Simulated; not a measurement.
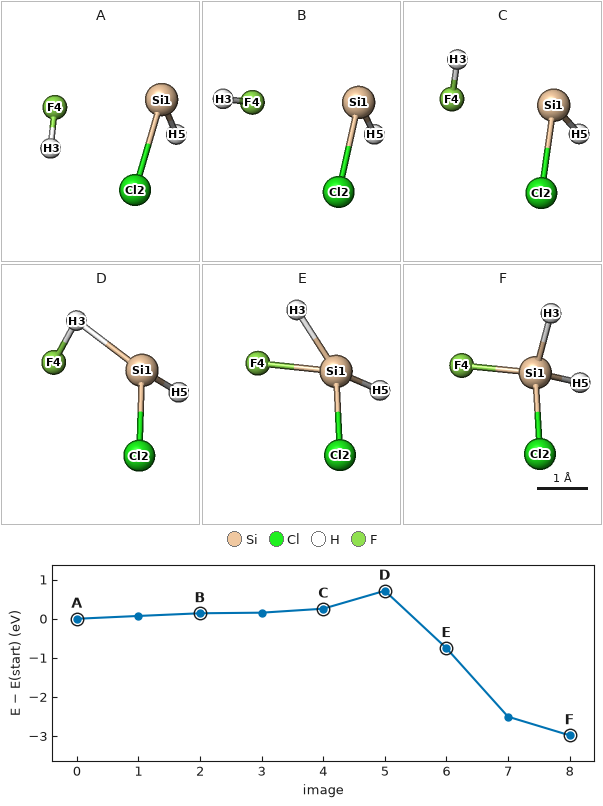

A nudged-elastic-band calculation for SiH2ClF, made up of SiHCl and HF. Images are numbered from 0 (start) to 8 (end). Frames A to F are images 0, 2, 4, 5, 6, 8. The picture is a ball-and-stick view, seen from a free direction.

These are results of RKS CAM-B3LYP-D4/def2-SVP, not measurements. Settings: 7 movable images; climbing image.

### Describe the mechanism and the energy profile.

Forward barrier 0.72 eV, backward barrier 3.69 eV, with image 5 at the top; the reaction energy is −2.98 eV. Breaking: H3–F4 (0.94 → 1.16 at the top → 2.48 Å). Forming: Si1–F4 (2.26 → 1.93 at the top → 1.59 Å), Si1–H3 (2.46 → 1.66 at the top → 1.48 Å). The band converged in 12 iterations. The largest component of the band force went from 5 to 0.038 eV/Å. The climbing image converged on the top of the path. Its curvatures weren't checked. The largest force component is 0.18 eV/Å at the start and 0.76 eV/Å at the end; unless such forces sit on atoms held in place, that end is no minimum, and the barrier measured from it can be far off.

Limits of the set-up: the start holds two separate molecules, 2.3 Å apart at their closest, whose relative position is a soft coordinate.

The run took roughly 2.5 core-minutes on a shared host.
